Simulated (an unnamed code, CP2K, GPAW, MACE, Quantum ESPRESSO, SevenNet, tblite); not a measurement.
# Twisted Janus MoSSe bilayer, 21.79° (42 atoms) in CP2K

Aim: run twisted Janus MoSSe bilayer, 21.79° (42 atoms) in CP2K and see how near its forces come to a plane-wave reference.

Calculated with CP2K 2026.2; the method is named at each step.

### 1. Set-up

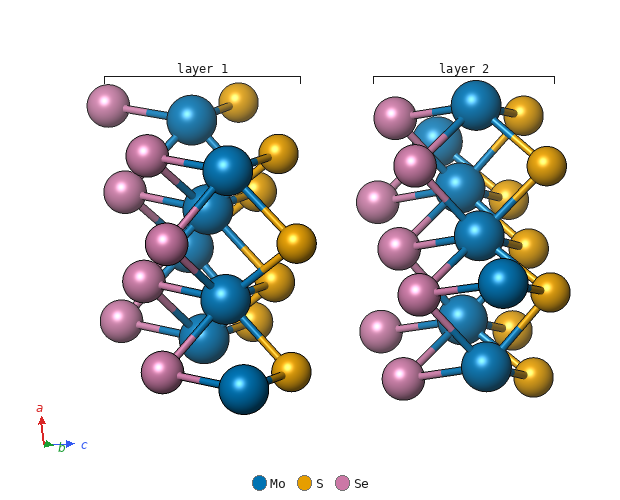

The cell as given, from the side, with the c axis across the page (molybdenum blue, sulfur orange, selenium pink).

The cell holds 42 atoms: 14 Mo, 14 S and 14 Se. Its edges and angles: a = 8.519 Å, b = 8.519 Å, c = 21.660 Å, α = 90.0°, β = 90.0°, γ = 120.0°. It derives from MoSeS (Janus MoSSe). Janus MoSSe (a = 3.22 Å) under Janus MoSSe (a = 3.22 Å), bilayer, commensurate cell of 7 unit cells a layer, twist 21.79 deg; facing planes 3.2 Å apart; 12 Å of vacuum; layers as built, displaced by a Gaussian of 0.01 Å. Then every atom was moved at random, 0.02 Å r.m.s. a Cartesian component. Regions: layer 1, 21 atoms (7 Mo, 7 S and 7 Se); layer 2, 21 atoms (7 Mo, 7 S and 7 Se). Vacuum lies along c.

The yardstick, on the same geometry:

| Property | Result |
| --- | --- |
| method | Kohn-Sham DFT, PBE, SSSP efficiency 1.3.0 pseudopotentials, plane waves (Quantum ESPRESSO 7.5); sssp-pbe-1.3.0-efficiency, cutoffs 45/360 Ry, Γ point |
| r.m.s. force component | 0.4451 eV/Å |
| longest force | 1.567 eV/Å |
| gap (highest filled to lowest empty level) | 1.075 eV |
| time | 2.4 min on 4 MPI ranks of Arm Neoverse V1, shared host |
| CPU time | 9.5 min |

### 2. PBE, DZVP-UZH, 600/50 Ry, OT CG

Method: Kohn-Sham DFT, PBE, GTH-PBE pseudopotentials, Gaussian and plane waves, DZVP-MOLOPT (UZH set), orbital transformation.

input.inp

```
&GLOBAL
  PROJECT cell
  RUN_TYPE ENERGY_FORCE
  PRINT_LEVEL LOW
&END GLOBAL
&FORCE_EVAL
  METHOD QS
  &DFT
    BASIS_SET_FILE_NAME BASIS_MOLOPT_UZH
    POTENTIAL_FILE_NAME POTENTIAL_UZH
    &MGRID
      CUTOFF 600
      REL_CUTOFF 50
      NGRIDS 5
    &END MGRID
    &QS
      EPS_DEFAULT 1.0E-12
    &END QS
    &SCF
      SCF_GUESS ATOMIC
      EPS_SCF 1.0E-06
      MAX_SCF 30
      &OT
        MINIMIZER CG
        PRECONDITIONER FULL_ALL
        ENERGY_GAP 0.001
      &END OT
      &OUTER_SCF
        EPS_SCF 1.0E-06
        MAX_SCF 8
      &END OUTER_SCF
      &PRINT
        &RESTART OFF
        &END RESTART
      &END PRINT
    &END SCF
    &XC
      &XC_FUNCTIONAL PBE
      &END XC_FUNCTIONAL
    &END XC
    &PRINT
      &MULLIKEN ON
      &END MULLIKEN
      &HIRSHFELD ON
        SHAPE_FUNCTION DENSITY
      &END HIRSHFELD
      &MO_CUBES
        NHOMO 1
        NLUMO 4
        WRITE_CUBE F
      &END MO_CUBES
    &END PRINT
  &END DFT
  &SUBSYS
    &CELL
      A 8.51930 0.00000 0.00000
      B -4.25965 7.37793 0.00000
      C 0.00000 0.00000 21.66000
    &END CELL
    &TOPOLOGY
      COORD_FILE_NAME structure.xyz
      COORD_FILE_FORMAT XYZ
    &END TOPOLOGY
    &KIND Mo
      BASIS_SET DZVP-MOLOPT-PBE-GTH-q14
      POTENTIAL GTH-PBE-q14
    &END KIND
    &KIND S
      BASIS_SET DZVP-MOLOPT-PBE-GTH-q6
      POTENTIAL GTH-PBE-q6
    &END KIND
    &KIND Se
      BASIS_SET DZVP-MOLOPT-PBE-GTH-q6
      POTENTIAL GTH-PBE-q6
    &END KIND
  &END SUBSYS
  &PRINT
    &FORCES ON
    &END FORCES
  &END PRINT
&END FORCE_EVAL
```

structure.xyz

```xyz
42

Mo 0.59448 1.75506 7.71204
S 1.80256 0.35879 9.24969
Se 1.82632 0.38240 5.98509
Mo 0.00856 4.88028 7.71226
S 1.22546 3.48497 9.25770
Se 1.24808 3.51647 6.00697
Mo 3.67058 0.73536 7.75406
S 0.58523 6.67194 9.24774
Se 0.59107 6.66257 6.02516
Mo 3.04216 3.87415 7.69796
S 4.28687 2.45102 9.23994
Se 4.27383 2.48732 5.96820
Mo 2.43639 7.00675 7.65399
S 3.62637 5.63519 9.22868
Se 3.62598 5.57034 5.98336
Mo 6.06923 2.84375 7.72591
S 7.32298 1.39199 9.22153
Se 7.26108 1.37244 5.98942
Mo -3.07606 5.97524 7.71984
S -1.83259 4.54333 9.23019
Se -1.83991 4.57387 6.02906
Mo 4.60681 6.25678 14.12210
S 5.24721 4.50910 15.62531
Se 5.16764 4.56414 12.42807
Mo 6.43539 0.96946 14.13986
S 2.71212 6.63291 15.64848
Se 2.76562 6.58185 12.39407
Mo -1.50562 4.14448 14.15936
S -0.87877 2.41081 15.65043
Se -0.91229 2.43317 12.41898
Mo -0.88895 7.30511 14.14463
S -0.23057 5.59343 15.63744
Se -0.24783 5.54201 12.39147
Mo 0.91936 2.04376 14.10608
S 1.55814 0.29313 15.67339
Se 1.52900 0.32529 12.40533
Mo 1.53871 5.23796 14.08528
S 2.14175 3.43590 15.64350
Se 2.14780 3.44977 12.42742
Mo 4.00156 3.11902 14.15026
S 4.60800 1.35754 15.68877
Se 4.56336 1.35282 12.43436
```

Run with:

```
$ OMP_NUM_THREADS=1 mpirun -np 4 cp2k.psmp -i input.inp > output.txt
```

Numbers of over 12 decimals in the logs are rounded to 6 here.

Output:

```text
CP2K| version string:                                       CP2K version 2026.2
 CP2K| Input file name                                                 input.inp
 GLOBAL| Basis set file name                                    BASIS_MOLOPT_UZH
 GLOBAL| Potential file name                                       POTENTIAL_UZH
 GLOBAL| Run type                                                   ENERGY_FORCE
 GLOBAL| Total number of message passing processes                             4
 GLOBAL| Number of threads for this process                                    1
 TOTAL NUMBERS AND MAXIMUM NUMBERS
  Total number of            - Atomic kinds:                                   3
                             - Atoms:                                         42
                             - Shell sets:                                    42
                             - Shells:                                       252
                             - Primitive Cartesian functions:                196
                             - Cartesian basis functions:                    826
                             - Spherical basis functions:                    728
  Maximum angular momentum of- Orbital basis functions:                        3
                             - Local part of the GTH pseudopotential:          2
                             - Non-local part of the GTH pseudopotential:      4
 SCF PARAMETERS         Density guess:                                    ATOMIC
                        max_scf:                                              30
                        eps_scf:                                        1.00E-06
                        Outer loop SCF in use
                        eps_scf                                         1.00E-06
                        max_scf                                                8
 Extrapolation method: initial_guess
 Number of electrons:                                                        364
[... lines left out ...]
  Step     Update method      Convergence         Total energy    Change
[... lines left out ...]
  Total energy:                                             -1224.802828
  outer SCF iter =    1 RMS gradient =   0.25E-02 energy =      -1224.8028279214
  ----------------------------------- OT ---------------------------------------
  Minimizer      : CG                  : conjugate gradient
  Preconditioner : FULL_ALL            : diagonalization, state selective
  Precond_solver : DEFAULT
  Line search    : 2PNT                : 2 energies, one gradient
  stepsize       :    0.15000000                  energy_gap     :    0.00100000
  eps_taylor     :   0.10000E-15                  max_taylor     :             4
  ----------------------------------- OT ---------------------------------------
  Step     Update method      Convergence         Total energy    Change
[...]
- OT LS       0.55E-01                    -1225.5890098627
    20 OT CG       0.55E-01     0.00000168     -1225.5890098651 -2.00E-08
     - OT LS       0.33E-01                    -1225.5890098685
    21 OT CG       0.33E-01     0.00000087     -1225.5890098712 -6.14E-09
  *** SCF run converged in    21 steps ***
  Electronic density on regular grids:       -363.9999999999        0.0000000001
  Core density on regular grids:              363.9999999996       -0.0000000004
  Total charge density on r-space grids:       -0.0000000003
  Total charge density g-space grids:          -0.0000000003
  Overlap energy of the core charge distribution:               8.8986e-10
  Self energy of the core charge distribution:              -2405.918658
  Core Hamiltonian energy:                                    546.886144
  Hartree energy:                                             805.139504
  Exchange-correlation energy:                               -171.696000
  Total energy:                                             -1225.589010
  outer SCF iter =    2 RMS gradient =   0.87E-06 energy =      -1225.5890098712
  outer SCF loop converged in   2 iterations or  100 steps
 !-----------------------------------------------------------------------------!
                     Mulliken Population Analysis
 #  Atom  Element  Kind  Atomic population                           Net charge
       1     Mo       1         14.074576                             -0.074576
       2     S        2          6.005521                             -0.005521
       3     Se       3          5.952410                              0.047590
[...]
41     S        2          5.999371                              0.000629
      42     Se       3          5.947682                              0.052318
 # Total charge                            364.000000                  0.000000
 !-----------------------------------------------------------------------------!
 !-----------------------------------------------------------------------------!
                           Hirshfeld Charges
  #Atom  Element  Kind  Ref Charge     Population                    Net charge
      1       Mo     1      14.000         13.797                         0.203
      2       S      2       6.000          6.124                        -0.124
      3       Se     3       6.000          6.074                        -0.074
[...]
41       S      2       6.000          6.128                        -0.128
     42       Se     3       6.000          6.078                        -0.078
  Total Charge                                                            0.000
 !-----------------------------------------------------------------------------!
  Eigenvalues of the occupied subspace spin            1
      -2.14924107     -2.14860932     -2.14835279     -2.14799932
      -2.14773536     -2.14752716     -2.14743325     -2.12747418
      -2.12675680     -2.12633305     -2.12627089     -2.12613979
[...]
0.07695194      0.07935106      0.08039850      0.08090962
       0.08417996      0.10622967
 Fermi Energy [eV] :    2.890656
  Using OT eigensolver for additional unoccupied orbitals spin            1
  Lowest Eigenvalues of the unoccupied subspace spin            1
 WARNING : did not converge in ot_eigensolver
 number of iterations          299  exceeded maximum
 current gradient / target gradient   1.9342121889201616E-004  /    1.0000000000000001E-005
       0.14494970      0.14619191      0.14850728      0.15043067
 HOMO - LUMO gap [eV] :    1.053626
 ENERGY| Total FORCE_EVAL ( QS ) energy [hartree]          -1225.589010
 FORCES| Atomic forces [hartree/bohr]
 FORCES|   Atom     x               y               z               |f|
 FORCES|      1  5.10073288E-03  2.50534285E-03 -9.27214487E-03   1.08750581E-02
 FORCES|      2  4.31496087E-03 -8.30111497E-04 -2.86493088E-03   5.24555062E-03
 FORCES|      3  2.13383005E-03 -5.09897744E-03  2.20508869E-03   5.95106862E-03
[...]
FORCES|     41 -1.39190469E-03 -3.07750425E-03  1.06180004E-03   3.54060028E-03
 FORCES|     42  6.98815724E-03 -2.80490752E-03 -1.34630274E-03   7.64946919E-03
 FORCES| Sum     7.16273844E-06  4.84399172E-06  4.74460581E-06
 FORCES| Total atomic force                                       9.86308076E-06
```

Banners, paths, timers and routine set-up lines are dropped from the logs unmarked, and long logs keep their key lines alone; longer cuts are marked.

The solver for the empty levels stopped short of its threshold, so the gap is rough.

Compared with the plane-wave run:

```
r.m.s. force component                           : 0.4856 eV/Å
r.m.s. difference of force components            : 126.6 meV/Å
longest difference of force vectors              : 306.3 meV/Å
force difference over r.m.s. force               : 28.44 %
slope of forces against the reference's          : 1.055
correlation of force components                  : 0.9667
gap (highest filled to lowest empty level) : 1.054 eV
gap difference                                   : -0.0214 eV
```

This run lies far from the reference in forces at the same functional.

Length of the force difference by element (eV/Å):

| element | atoms | mean | most |
| --- | --- | --- | --- |
| Mo | 14 | 0.056 | 0.12 |
| S | 14 | 0.24 | 0.28 |
| Se | 14 | 0.29 | 0.31 |

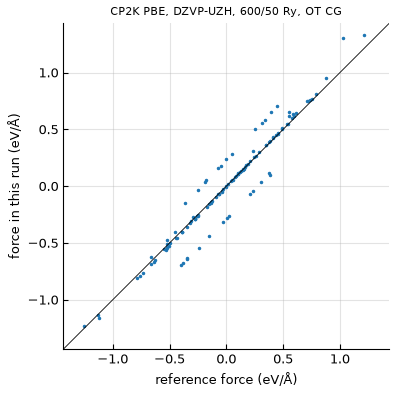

Force components against those of the reference; the line marks equality.

Local excerpt of 13 atoms (numbers count through the whole input) about Mo28, which bears the longest force; x, y, z are measured from there.

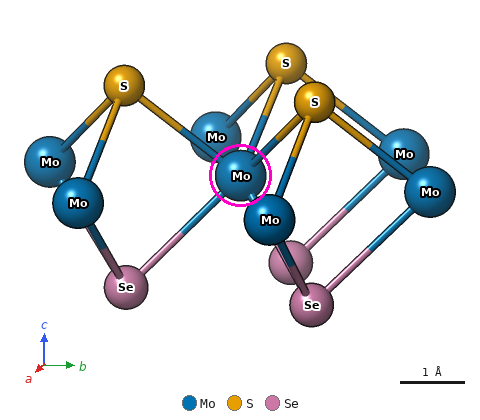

The atoms of the table, within 3.2 Å (arrows a, b, c point along x, y, z); some may hide others; the central atom is ringed.

| atom | x | y | z | distance (Å) | bonds | Hirshfeld charge (e) | Fx | Fy | Fz (eV/Å) |
| --- | --- | --- | --- | --- | --- | --- | --- | --- | --- |
| Mo28 | 0.00 | 0.00 | 0.00 | 0.00 | 6 | 0.20 | 0.77 | 0.81 | -1.14 |
| S23 | -1.77 | 0.36 | 1.47 | 2.32 | 3 | -0.13 | -0.67 | 0.18 | 1.30 |
| S29 | 0.63 | -1.73 | 1.49 | 2.37 | 3 | -0.13 | 0.00 | -0.40 | 0.65 |
| S32 | 1.28 | 1.45 | 1.48 | 2.43 | 3 | -0.13 | -0.40 | -0.45 | 0.70 |
| Se30 | 0.59 | -1.71 | -1.74 | 2.51 | 3 | -0.08 | -0.07 | -0.26 | -0.28 |
| Se24 | -1.85 | 0.42 | -1.73 | 2.57 | 3 | -0.08 | 0.45 | -0.76 | -0.54 |
| Se33 | 1.26 | 1.40 | -1.77 | 2.58 | 3 | -0.07 | -0.79 | 0.15 | -0.05 |
| Mo40 | -3.01 | -1.03 | -0.01 | 3.18 | 6 | 0.20 | -0.31 | -0.26 | -0.27 |
| Mo22 | -2.41 | 2.11 | -0.04 | 3.20 | 6 | 0.20 | -0.69 | 0.75 | 0.61 |
| Mo34 | 2.42 | -2.10 | -0.05 | 3.21 | 6 | 0.20 | 0.14 | 0.05 | 0.64 |
| Mo31 | 0.62 | 3.16 | -0.01 | 3.22 | 6 | 0.20 | -0.05 | 0.47 | -0.51 |
| Mo25 | -0.58 | -3.18 | -0.02 | 3.23 | 6 | 0.20 | -0.54 | 0.76 | -0.55 |
| Mo37 | 3.04 | 1.09 | -0.07 | 3.24 | 6 | 0.20 | 0.43 | -0.81 | 0.95 |

Forces lie 28 % from the reference's; the SCF took 100 steps.

### 3. GFN1-xTB, OT DIIS

Method: GFN1-xTB tight binding (the program's own implementation), orbital transformation.

input.inp

```
&GLOBAL
  PROJECT cell
  RUN_TYPE ENERGY_FORCE
  PRINT_LEVEL LOW
&END GLOBAL
&FORCE_EVAL
  METHOD QS
  &DFT
    &QS
      METHOD XTB
      &XTB
        GFN_TYPE 1
        DO_EWALD T
        CHECK_ATOMIC_CHARGES F
      &END XTB
    &END QS
    &SCF
      SCF_GUESS ATOMIC
      EPS_SCF 1.0E-06
      MAX_SCF 30
      &OT
        MINIMIZER DIIS
        PRECONDITIONER FULL_SINGLE_INVERSE
      &END OT
      &OUTER_SCF
        EPS_SCF 1.0E-06
        MAX_SCF 8
      &END OUTER_SCF
      &PRINT
        &RESTART OFF
        &END RESTART
      &END PRINT
    &END SCF
    &PRINT
      &MULLIKEN ON
      &END MULLIKEN
      &MO_CUBES
        NHOMO 1
        NLUMO 4
        WRITE_CUBE F
      &END MO_CUBES
    &END PRINT
  &END DFT
  &SUBSYS
    &CELL
      A 8.51930 0.00000 0.00000
      B -4.25965 7.37793 0.00000
      C 0.00000 0.00000 21.66000
    &END CELL
    &COORD
      Mo 0.59448 1.75506 7.71204
      S 1.80256 0.35879 9.24969
      Se 1.82632 0.38240 5.98509
      Mo 0.00856 4.88028 7.71226
      S 1.22546 3.48497 9.25770
      Se 1.24808 3.51647 6.00697
      Mo 3.67058 0.73536 7.75406
      S 0.58523 6.67194 9.24774
      Se 0.59107 6.66257 6.02516
      Mo 3.04216 3.87415 7.69796
      S 4.28687 2.45102 9.23994
      Se 4.27383 2.48732 5.96820
      Mo 2.43639 7.00675 7.65399
      S 3.62637 5.63519 9.22868
      Se 3.62598 5.57034 5.98336
      Mo 6.06923 2.84375 7.72591
      S 7.32298 1.39199 9.22153
      Se 7.26108 1.37244 5.98942
      Mo -3.07606 5.97524 7.71984
      S -1.83259 4.54333 9.23019
[... 18 atom lines left out ...]
      Se 2.14780 3.44977 12.42742
      Mo 4.00156 3.11902 14.15026
      S 4.60800 1.35754 15.68877
      Se 4.56336 1.35282 12.43436
    &END COORD
  &END SUBSYS
  &PRINT
    &FORCES ON
    &END FORCES
  &END PRINT
&END FORCE_EVAL
```

Run with:

```
$ OMP_NUM_THREADS=1 cp2k.psmp -i input.inp > output.txt
```

Output:

```text
CP2K| version string:                                       CP2K version 2026.2
 CP2K| Input file name                                                 input.inp
 GLOBAL| Basis set file name                                           BASIS_SET
 GLOBAL| Potential file name                                           POTENTIAL
[... lines left out ...]
 Number of electrons:                                                        252
[... lines left out ...]
  Step     Update method      Convergence         Total energy    Change
[... lines left out ...]
  Total energy:                                              -129.968134
[... lines left out ...]
  Step     Update method      Convergence         Total energy    Change
[... lines left out ...]
  *** SCF run converged in     8 steps ***
[... lines left out ...]
  Total energy:                                              -129.968136
[... lines left out ...]
  outer SCF loop converged in   2 iterations or   38 steps
[... lines left out ...]
      -0.45935856     -0.44978327     -0.44835167     -0.44583445
      -0.44558403     -0.44506076     -0.44400021     -0.44259519
      -0.44239124     -0.42636275
 Fermi Energy [eV] :  -11.601920
 ENERGY| Total FORCE_EVAL ( QS ) energy [hartree]           -129.968136
 FORCES| Atomic forces [hartree/bohr]
 FORCES|   Atom     x               y               z               |f|
 FORCES|      1  4.51331793E-03  3.23641793E-03 -1.97255890E-02   2.04925182E-02
 FORCES|      2  3.05053471E-03 -1.18316572E-03  1.93308498E-02   1.96058001E-02
 FORCES|      3  2.81246922E-03 -3.32034726E-03  4.47852483E-03   6.24434734E-03
[...]
FORCES|     41 -1.22125556E-03 -2.39094591E-03  1.22102032E-02   1.25018859E-02
 FORCES|     42  4.39926481E-03 -1.43786090E-03 -4.21151502E-03   6.25762204E-03
 FORCES| Sum    -4.26741975E-16  3.34151110E-16  3.46077333E-15
 FORCES| Total atomic force                                       3.50295843E-15
```

Against the reference:

| Property | Result |
| --- | --- |
| r.m.s. force component | 0.5897 eV/Å |
| r.m.s. difference of force components | 414.4 meV/Å |
| longest difference of force vectors | 1361 meV/Å |
| force difference over r.m.s. force | 93.11 % |
| slope of forces against the reference's | 0.9442 |
| correlation of force components | 0.7127 |

Against the first run (28 %), the force difference from the reference is 93 % (38 SCF steps against 100); the model has changed, so this is no error of the program alone.

(Continued in part 2 of 4.)

[Also dropped from logs without a mark: logging warnings of Python, and SIESTA's first energy breakdown and zero terms.]

[Logs are printed without paths, hosts, clocks, repeated set-up lines and the standing remarks that a program may print on its own settings, such as how far it seeks lower states.]

[Hosts, paths, dates, database ids (printed as entryN), source tags and the programs' standing remarks are cut or masked in the printed files.]
